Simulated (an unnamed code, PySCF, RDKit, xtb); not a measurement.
# Which structure has the formula MgBH2S?

Given the formula MgBH2S (odd number of electrons) and nothing else, which arrangement of the atoms is the most stable in the gas at 200 K, and what are its properties?

Plan: many cheap relaxations first (GFN2-xTB), then density-functional screening, relaxation at PBE0-D3(BJ)/def2-SVP, vibrations and a final energy. The numbers are computed, not measured.

6 further runs of the same task are left out: 6 set aside as unsound or not needed.

## Step 1: Drawing up candidates

A program enumerates the bonding patterns with one Lewis structure each (two rings at most, one unusual centre or charged pair), with their diastereomers. O–O, O–halogen and N–halogen bonds and N–N–N chains are not drawn. That gives 14 candidates.

| label | SMILES | spin |
| --- | --- | --- |
| c044 | B[S][Mg] | doublet |
| c230 | [B]=[S+][MgH2-] | doublet |
| c259 | [MgH2-][B+][S] | doublet |
| c287 | [MgH][B]S | doublet |
| c295 | [B]1[MgH-][SH+]1 | doublet |
| c310 | [BH+][MgH-][S] | doublet |
| c467 | [BH][Mg][SH] | doublet |
| c487 | B=[SH][Mg] | doublet |
| c510 | [BH]1[Mg][SH]1 | doublet |
| c613 | [Mg][BH]S | doublet |
| c673 | [BH2][Mg][S] | doublet |
| c701 | [B]=[SH][MgH] | doublet |
| c887 | [BH][S][MgH] | doublet |
| c953 | [MgH][BH][S] | doublet |

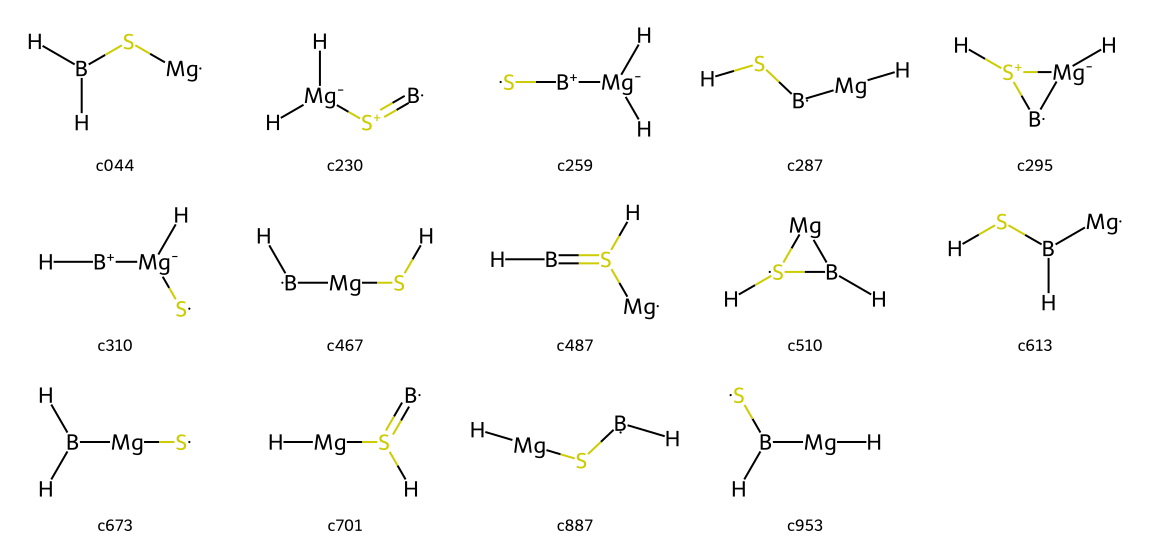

Structural formulas of the candidates.

Candidates are built by distance geometry, with a force field where one applies, in up to four conformers (letters a to d). 6 starts with atoms placed at random are added, to find patterns that the rules miss.

## Step 2: Cheap relaxation of all starts

All 20 starts are relaxed the same way. One of them, c725 (atoms placed at random), in full:

File start.xyz:

```xyz
5
c725
B      0.088760    -0.671270     1.070260
Mg     0.185010     0.925740    -0.806740
S      1.231780    -1.259810    -0.245300
H     -1.790860     0.751060    -0.167410
H     -0.210820     1.490540     0.686410
```

The run is started by

```
$ xtb start.xyz --gfn 2 --opt --uhf 1
```

What it wrote, shortened:

```text
* xtb version 6.7.1
[...]
          :  # basis functions                  26          :
[...]
          :  # electrons                        13          :
[...]
          :  Hamiltonian                  GFN2-xTB          :
[...]
          :  net charge                          0          :
          :  unpaired electrons                  1          :
[...]
   *** convergence criteria satisfied after 23 iterations ***
[...]
   *** GEOMETRY OPTIMIZATION CONVERGED AFTER 16 ITERATIONS ***
[...]
   *** convergence criteria satisfied after 3 iterations ***
[...]
         ::                     SUMMARY                     ::
         :::::::::::::::::::::::::::::::::::::::::::::::::::::
         :: total energy              -5.968318901463 Eh    ::
         :: gradient norm              0.000325834923 Eh/a0 ::
         :: HOMO-LUMO gap              2.632120569620 eV    ::
         ::.................................................::
         :: SCC energy                -6.012609514162 Eh    ::
         :: -> isotropic ES            0.045035560536 Eh    ::
         :: -> anisotropic ES          0.005673826202 Eh    ::
         :: -> anisotropic XC         -0.001375856164 Eh    ::
         :: -> dispersion             -0.002963138560 Eh    ::
         :: repulsion energy           0.044290612699 Eh    ::
         :: add. restraining           0.000000000000 Eh    ::
         :: total charge               0.000000000000 e     ::
         :::::::::::::::::::::::::::::::::::::::::::::::::::::
[...]
         7        1.0000           -0.3516015              -9.5676 (HOMO)
         8                         -0.2548729              -6.9354 (LUMO)
[...]
          | TOTAL ENERGY               -5.968318901463 Eh   |
          | GRADIENT NORM               0.000325834923 Eh/α |
          | HOMO-LUMO GAP               2.632120569620 eV   |
           -------------------------------------------------
[...]
```

## Step 3: Distinct minima at GFN2-xTB

19 of the 20 relaxations converged; 9 ended on a minimum already found. 10 distinct structures remain:

```csv
label,start,SMILES after,spin,energy (kcal/mol),note
c044a,drawn,B[S][Mg],doublet,0.0,
c753,random and drawn,[BH]1[MgH][S]1 ‡,doublet,19.1,
c725,random,[B]1[MgH2][S]1 ‡,doublet,50.3,
c230a,drawn,[B]1[MgH2][S]1 ‡,doublet,50.4,bonds changed
c673a,drawn,[BH2][Mg][S],doublet,54.5,
c510a,drawn,[Mg][BH]S,doublet,56.9,bonds changed
c613a,drawn,[Mg][BH]S,doublet,57.9,
c536,random and drawn,[MgH][B][SH] ‡,doublet,72.6,
c487a,drawn,B=[SH][Mg],doublet,74.7,
c467a,drawn,[BH][Mg][SH],doublet,84.3,
```

‡ marks the bonded skeleton alone, with all bonds drawn single: no Lewis structure was assigned that passes a check against the bond lengths.

GFN2-xTB has no spin polarisation, so it can't rank spin states and is rough for open shells.

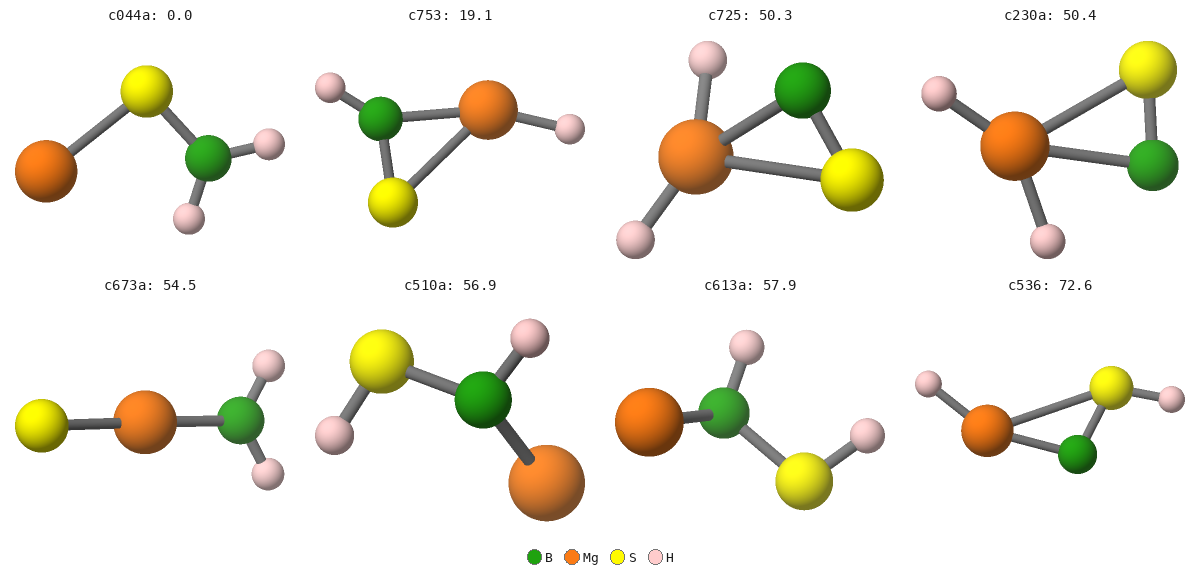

The 8 lowest minima that did not fall apart, with their GFN2-xTB energies in kcal/mol.

## Step 4: Screening with a density functional

A choice of the minima (the low ones first, few conformers of a pattern, up to a cap) and the lowest that fell apart get a single point at r2SCAN-D4/def2-SVP on the tight-binding geometry, and one at HF/STO-3G for comparison. The first, c044a:

File input.yaml:

```yaml
crystal:
  periodic: [false, false, false]
  atoms:
    - {symbol: B, position_ang: [-1.621338, 0.767625, 0.733698]}
    - {symbol: Mg, position_ang: [0.850144, -0.254289, -0.766888]}
    - {symbol: S, position_ang: [-1.203047, -0.866637, 0.348311]}
    - {symbol: H, position_ang: [-2.612473, 0.988229, 1.317917]}
    - {symbol: H, position_ang: [-0.898764, 1.664274, 0.403531]}
basis:
  gaussian: {orbitals: def2-SVP}
magnetization: {spin_polarized: true, initial_magnetization: 1}
hamiltonian: {xc: {name: r2SCAN}, dispersion: d4}
scf: {lower_state_search: "off"}
```

The run is started by

```
$ dft run input.yaml --threads 1 --pin off --max-ram 2610MiB --events-out events.jsonl --progress --plain --runs-dir runs
```

What it wrote, shortened:

```text
Warning: RAYON_NUM_THREADS=1 ignored (pool sized by the plan → 1); use --threads N
Functional definition: r2SCAN
  name "r2SCAN"
[...]
654 factors; their error is unknown
[...]
mean field -16981.46963020 eV, -624.0574984563 hartree, gradient 9.9e-6 eV, S^2 0.751521; 0 other end points of the search recorded, 0 dependent functions left out
reference -16981.46964994 eV, -624.0574991819 hartree; 18, 17 occupied and 42, 43 virtual orbitals, 654 factors
Total energy: -16981.49562409 eV, -624.0584537142 hartree
Checks for a lower state left out: stability, starts, cluster_reference, orbital_swaps, neighbouring_geometries, increment
```

It took 2.8 s on 1 thread of Arm Neoverse V1, shared host.

Relative energies in kcal/mol, each column from its lowest structure that stays in one piece:

```
label            SMILES     spin  GFN2-xTB  HF/STO-3G  r2SCAN-D4/def2-SVP
c044a          B[S][Mg]  doublet       0.0        0.0                 0.0
 c753  [BH]1[MgH][S]1 ‡  doublet      19.1       24.5                29.3
c230a  [B]1[MgH2][S]1 ‡  doublet      50.4       77.7                71.1
 c725  [B]1[MgH2][S]1 ‡  doublet      50.3       87.3                79.8
```

‡ marks the bonded skeleton alone, with all bonds drawn single: no Lewis structure was assigned that passes a check against the bond lengths.

(Continued in part 2 of 3.)
